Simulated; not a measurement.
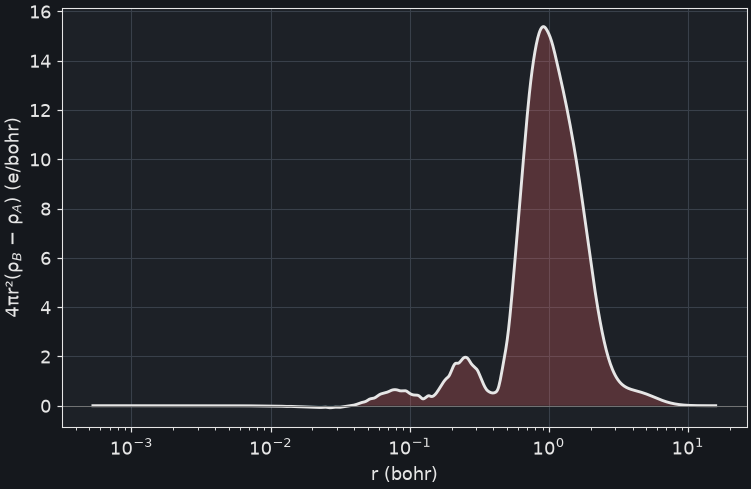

Two charge states of americium were computed: Am in [Rn] 5f7 7s2 (high spin); Am²²⁺ in [Xe] 4f14 5d5 (high spin). All numbers are computed, not measured: non-relativistic Kohn-Sham, PBE, spin-polarised, spherical densities, point nucleus (the in-house radial solver).

The plot shows the radial density of run B less that of run A; on the logarithmic r axis, areas aren't charges.

> Assign A and B and describe the change of the density.

A is Am²²⁺ in [Xe] 4f14 5d5 (high spin); B is Am in [Rn] 5f7 7s2 (high spin). B holds 22 electrons more than A where the difference is positive (most at r = 0.91 bohr) and hardly less anywhere, a net change of +22. The energy of B less that of A is −4669 eV.

Of two timed runs behind this, the shorter took 0.38 s of wall time and the longer 0.5 s, on one thread (processor not recorded).
